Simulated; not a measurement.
# H2O2Si···SiH4: what the fields show

Input file:

```
crystal:
  periodic: [false, false, false]
  atoms:
    - {symbol: Si, position_ang: [-1.371941, 0.121984, 1.051676]}
    - {symbol: Si, position_ang: [1.980360, 0.603621, -0.745073]}
    - {symbol: H, position_ang: [0.883715, 1.321239, -1.440689]}
    - {symbol: O, position_ang: [-2.925909, 0.189853, 1.576407]}
    - {symbol: O, position_ang: [-1.449960, -1.257617, 0.130764]}
    - {symbol: H, position_ang: [2.292603, 1.260611, 0.545485]}
    - {symbol: H, position_ang: [3.187890, 0.579201, -1.610031]}
    - {symbol: H, position_ang: [1.556070, -0.801491, -0.493547]}
    - {symbol: H, position_ang: [-3.524415, -0.506425, 1.283733]}
    - {symbol: H, position_ang: [-0.628311, -1.510974, -0.298727]}
basis:
  gaussian: {orbitals: def2-TZVPP}
hamiltonian: {xc: pbe0, dispersion: d4}
output: {orbitals: {seedname: orbitals}}
```

Launched as:

```sh
dft run in.yaml --threads 4 --pin off --events-out ev --progress --plain --max-ram 9574MiB
```

The product side of a reaction path; geometry: PBE0-D4/def2-TZVP.

Level of theory: RKS PBE0-D4/def2-TZVPP.

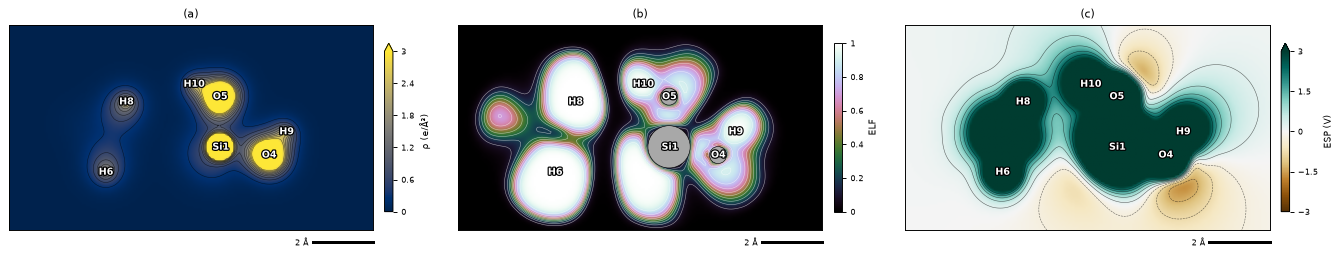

Figure 1. (a) electron density; (b) ELF; (c) electrostatic potential on the plane of atoms O4, Si1 and O5. Grey discs cover the atomic cores in the ELF map.

> What do the fields say about this system?

- The plane passes through Si, O and H nuclei.
- Si–O (1.64 Å): the density is about 1.2 e/Å³ at the midpoint; the ELF peaks at about 0.85 between the atoms (a shared but strongly polarised pair).
- O–H (0.96 Å): the density is about 3.8 e/Å³ at the midpoint; the ELF climbs to about 1 towards the hydrogen, as it does in any bond to H: a covalent bond by its length.
- The ELF also peaks beside Si1, O4 and O5, away from the bonds: lone-pair regions.
- Outside the dense part of the complex the potential is most negative (−1.6 V) near O4.

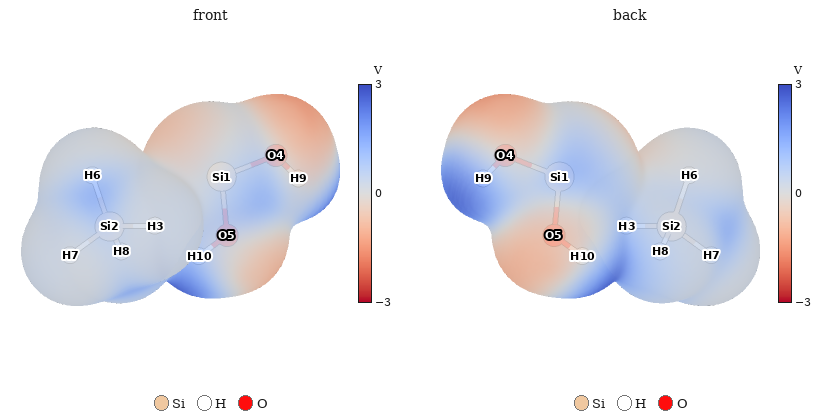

Figure 2. The electrostatic potential painted on the density surface at 0.002 e/bohr³, seen from the front and from behind; red is negative and blue positive.

> Where is the surface potential most negative and most positive?

The most negative region (about −1.3 V) lies over O4, the most positive (about +2.4 V) over H9 and H10. O4 is a likely acceptor of a hydrogen bond.

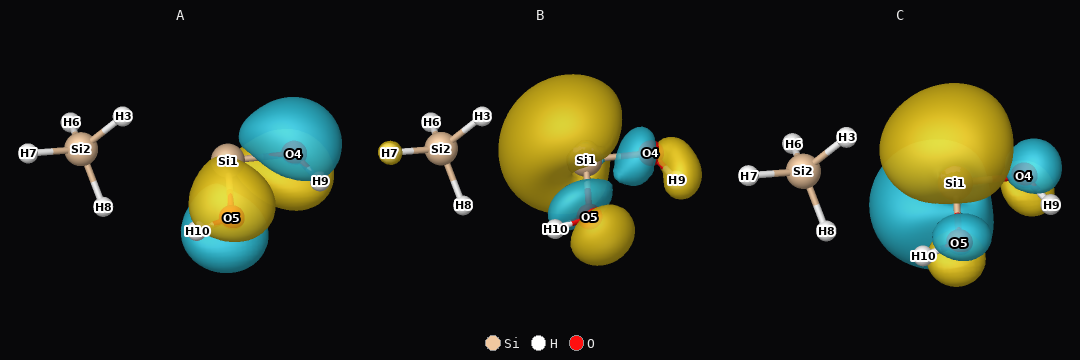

Figure 3. Three frontier orbitals at ±0.08 Å⁻³ᐟ² (yellow and cyan are the two phases), in no order.

> Which picture is the HOMO−1, the HOMO and the LUMO?

A is the HOMO−1 (−9.58 eV). By Hirshfeld shares it lies mainly on O4 (about 45 %) and O5 (about 40 %); largely a combination of lone pairs on O4 and O5. B is the HOMO (−7.10 eV). By Hirshfeld shares it lies mainly on Si1 (about 75 %), O5 (about 15 %) and O4 (about 5 %). C is the LUMO (−1.12 eV). It lies mainly on Si1 (about 80 %), O5 (about 10 %) and O4 (about 10 %).

> What is the HOMO–LUMO gap?

5.98 eV between the orbital energies.

Timing: the PBE0-D4/def2-TZVPP run behind this (10 atoms in its input) took 2.2 s on 4 threads of Arm Neoverse V1. The host was shared, so the time is rough. The program was a development build.
